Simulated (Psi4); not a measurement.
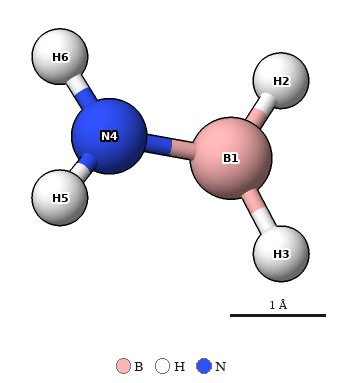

**Figure 1.** The structure as given in the input (ball-and-stick view, seen at a tilt; atoms are numbered from 1 in the order of the input). Bond lengths as drawn: B–H 1.17 Å, B–N 1.38 Å and H–N 1.01 Å.

## Single-point calculation of BNH4

BNH4 (BH2(NH2)), SMILES [H]B([H])N, computed with MN12-L/DZP, RKS (Psi4 1.11).

The geometry comes from this level: GFN2-xTB.

### Input file (job.in)
```
memory 1600 mb

molecule {
  B      0.64619185     1.12467050     0.00689750
  H      2.51354362     1.27424233     1.18568976
  H     -0.14853247     2.82857986    -1.16049971
  N     -0.65269251    -1.13141683    -0.00731324
  H     -2.26634854    -1.41839063    -0.97332234
  H     -0.09218084    -2.67766633     0.94856693
  units bohr
  no_reorient
  no_com
}

set {
  scf_type direct
}

result, w = energy('mn12-l/DZP', return_wfn=True)
```

Command:
```bash
psi4 -n 1 job.in job.out
```

### The program's output
```
Psi4 1.11 release

   => Loading Basis Set <=

    Name: DZP
    Role: ORBITAL
    Keyword: BASIS

         ---------------------------------------------------------
                                   SCF
                              RKS Reference
                        1 Threads,   1525 MiB Core
         ---------------------------------------------------------

  ==> Geometry <==

    Molecular point group: c1
    Full point group: C1

    Geometry (in Bohr), charge = 0, multiplicity = 1:

       Center              X                  Y                   Z               Mass
    ------------   -----------------  -----------------  -----------------  -----------------
         B            0.646191850000     1.124670500000     0.006897500000    11.009305360000
         H            2.513543620000     1.274242330000     1.185689760000     1.007825032230
         H           -0.148532470000     2.828579860000    -1.160499710000     1.007825032230
         N           -0.652692510000    -1.131416830000    -0.007313240000    14.003074004430
         H           -2.266348540000    -1.418390630000    -0.973322340000     1.007825032230
         H           -0.092180840000    -2.677666330000     0.948566930000     1.007825032230

  Running in c1 symmetry.

  Rotational constants: A =      4.77597  B =      0.92652  C =      0.77598 [cm^-1]
  Rotational constants: A = 143179.96408  B =  27776.42815  C =  23263.42174 [MHz]
  Nuclear repulsion =   32.535476553019080

  Charge       = 0
  Multiplicity = 1
  Electrons    = 16
  Nalpha       = 8
  Nbeta        = 8

  ==> Algorithm <==

  SCF Algorithm Type is DIRECT.
  DIIS enabled.
  MOM disabled.
  Fractional occupation disabled.
  Guess Type is SAD.
  Energy threshold   = 1.00e-06
  Density threshold  = 1.00e-06
  Integral threshold = 1.00e-12

  ==> Primary Basis <==

  Basis Set: DZP
    Blend: DZP
    Number of shells: 26
    Number of basis functions: 52
    Number of Cartesian functions: 52
    Spherical Harmonics?: false
    Max angular momentum: 2

  ==> DFT Potential <==

   => LibXC <=

    Version 7.1.2

   => Composite Functional: MN12-L <=

    MN12-L Meta-GGA XC Functional

    Deriv               =              1
    GGA                 =           TRUE
    Meta                =           TRUE

    Exchange Hybrid     =          FALSE
    MP2 Hybrid          =          FALSE

   => Exchange Functionals <=

    1.0000   XC_MGGA_X_MN12_L

   => Correlation Functionals <=

    1.0000   XC_MGGA_C_MN12_L

   => LibXC Density Thresholds  <==

    XC_MGGA_C_MN12_L:  1.00E-15
    XC_MGGA_X_MN12_L:  1.00E-15

   => Molecular Quadrature <=

    Radial Scheme          =       TREUTLER
    Pruning Scheme         =           NONE
    Nuclear Scheme         =       TREUTLER

    Blocking Scheme        =         OCTREE
    BS radius alpha        =              1
    Pruning alpha          =              1
    Radial Points          =             75
    Spherical Points       =            302
    Total Points           =         131109
    Total Blocks           =           1035
    Max Points             =            256
    Max Functions          =             52
    Weights Tolerance      =       1.00E-15

   => Loading Basis Set <=

    Name: (DZP AUX)
    Role: JKFIT
    Keyword: DF_BASIS_SCF

  Starting with a DF guess...

  ==> Integral Setup <==

  DFHelper Memory: AOs need 0.007 GiB; user supplied 0.667 GiB.
  SCF_SUBTYPE=INCORE selected. In-core MEM_DF algorithm will be used.
  Using in-core AOs.

  ==> MemDFJK: Density-Fitted J/K Matrices <==

    J tasked:                   Yes
    K tasked:                    No
    wK tasked:                   No
    Memory [MiB]:               682
    Algorithm:                 Core
    Schwarz Cutoff:           1E-12
    Mask sparsity (%):       0.0000
    Fitting Condition:        1E-10

   => Auxiliary Basis Set <=

  Basis Set: (DZP AUX)
    Blend: DEF2-UNIVERSAL-JKFIT
    Number of shells: 74
    Number of basis functions: 262
    Number of Cartesian functions: 262
    Spherical Harmonics?: false
    Max angular momentum: 4

  Cached 100.0% of DFT collocation blocks in 0.451 [GiB].

  Minimum eigenvalue in the overlap matrix is 8.6524489242E-03.
  Reciprocal condition number of the overlap matrix is 1.3750294662E-03.
    Using symmetric orthogonalization.

  ==> Pre-Iterations <==

  SCF Guess: Superposition of Atomic Densities via on-the-fly atomic UHF (no occupation information).

   -------------------------
    Irrep   Nso     Nmo
   -------------------------
     A         52      52
   -------------------------
    Total      52      52
   -------------------------

  ==> Iterations <==

                           Total Energy        Delta E     RMS |[F,P]|

   @DF-RKS iter SAD:   -81.40559763084433   -8.14056e+01   0.00000e+00
   @DF-RKS iter   1:   -81.74086228934777   -3.35265e-01   1.26245e-02 DIIS/ADIIS
   @DF-RKS iter   2:   -81.48260826516018    2.58254e-01   1.80357e-02 DIIS/ADIIS
   @DF-RKS iter   3:   -81.95523931723697   -4.72631e-01   2.43542e-03 DIIS/ADIIS
   @DF-RKS iter   4:   -81.96471154012629   -9.47222e-03   6.31833e-04 DIIS/ADIIS
   @DF-RKS iter   5:   -81.96531232551492   -6.00785e-04   6.07349e-05 DIIS
   @DF-RKS iter   6:   -81.96531701092846   -4.68541e-06   1.26732e-05 DIIS
   @DF-RKS iter   7:   -81.96531733850918   -3.27581e-07   7.56184e-07 DIIS

  DF guess converged.

  ==> DirectJK: Integral-Direct J/K Matrices <==

    J tasked:                  Yes
    K tasked:                   No
    wK tasked:                  No
    Integrals threads:           1
    Screening Type:           CSAM
    Screening Cutoff:        1E-12
    Incremental Fock:           No

   @RKS iter   8:   -81.96529069421382   -8.19653e+01   1.76031e-06 DIIS
   @RKS iter   9:   -81.96529069653967   -2.32585e-09   1.88855e-07 DIIS
  Energy and wave function converged.

  ==> Post-Iterations <==

   Electrons on quadrature grid:
      Ntotal   =   16.0000057001 ; deviation = 5.700e-06

    Orbital Energies [Eh]
    ---------------------

    Doubly Occupied:

       1A    -14.718523     2A     -6.978880     3A     -0.877331
       4A     -0.506324     5A     -0.483251     6A     -0.366299
       7A     -0.288690     8A     -0.278315

    Virtual:

       9A     -0.006944    10A      0.062717    11A      0.083868
      12A      0.157969    13A      0.183391    14A      0.199216
      15A      0.210886    16A      0.321498    17A      0.361986
      18A      0.468435    19A      0.563377    20A      0.576091
      21A      0.710742    22A      0.903140    23A      0.956672
      24A      1.014407    25A      1.064706    26A      1.159553
      27A      1.304820    28A      1.333965    29A      1.470479
      30A      1.755218    31A      1.788675    32A      1.833127
      33A      2.020401    34A      2.047984    35A      2.050966
      36A      2.193812    37A      2.272635    38A      2.378019
      39A      2.425959    40A      2.660580    41A      2.668892
      42A      2.716886    43A      2.759993    44A      3.097183
      45A      3.262318    46A      3.330743    47A      3.503678
      48A      3.756292    49A      4.318027    50A      4.842012
      51A     21.812429    52A     36.922593

    Final Occupation by Irrep:
              A
    DOCC [     8 ]
    NA   [     8 ]
    NB   [     8 ]

  @RKS Final Energy:   -81.96529069653967

   => Energetics <=

    Nuclear Repulsion Energy =             32.5354765530190804
    One-Electron Energy =                -173.8144420948954689
    Two-Electron Energy =                  71.7493416455412216
    DFT Exchange-Correlation Energy =     -12.4356668002044870
    Empirical Dispersion Energy =           0.0000000000000000
    VV10 Nonlocal Energy =                  0.0000000000000000
    Total Energy =                        -81.9652906965396681

Computation Completed

Properties will be evaluated at   0.000000,   0.000000,   0.000000 [a0]

Properties computed using the SCF density matrix

 Multipole Moments:

 ------------------------------------------------------------------------------------
     Multipole            Electronic (a.u.)      Nuclear  (a.u.)        Total (a.u.)
 ------------------------------------------------------------------------------------

 L = 1.  Multiply by 2.5417464519 to convert [e a0] to [Debye]
 Dipole X            :          0.9040032           -1.3314066           -0.4274034
 Dipole Y            :          1.5481192           -2.2898001           -0.7416809
 Dipole Z            :          0.0117156           -0.0162705           -0.0045549
 Magnitude           :                                                    0.8560286

 ------------------------------------------------------------------------------------

	total time  =          5 seconds =       0.08 minutes

    Psi4 run time: 0:00:05.27
```

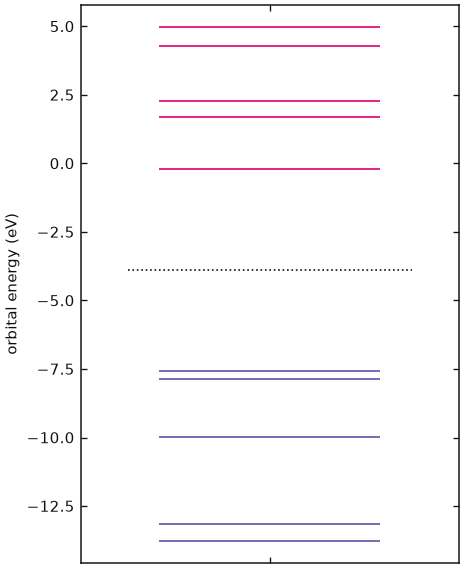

**Figure 2.** Orbital energies near the frontier; the dotted line parts filled from empty levels, and levels within 0.02 eV of each other stand side by side. Highest filled −7.57 eV, lowest empty −0.19 eV, 7.38 eV apart.

### Results in brief

```csv
quantity,value
outcome,converged
total energy,−81.965291 hartree
basis functions,52
HOMO,−7.57 eV
LUMO,−0.19 eV
dipole moment,2.18 D
hardware,"1 thread of Intel Xeon @ 2.90GHz (Ice Lake), 192 GiB of memory available, shared host"
wall time,6.9 s
peak memory,0.67 GiB
```
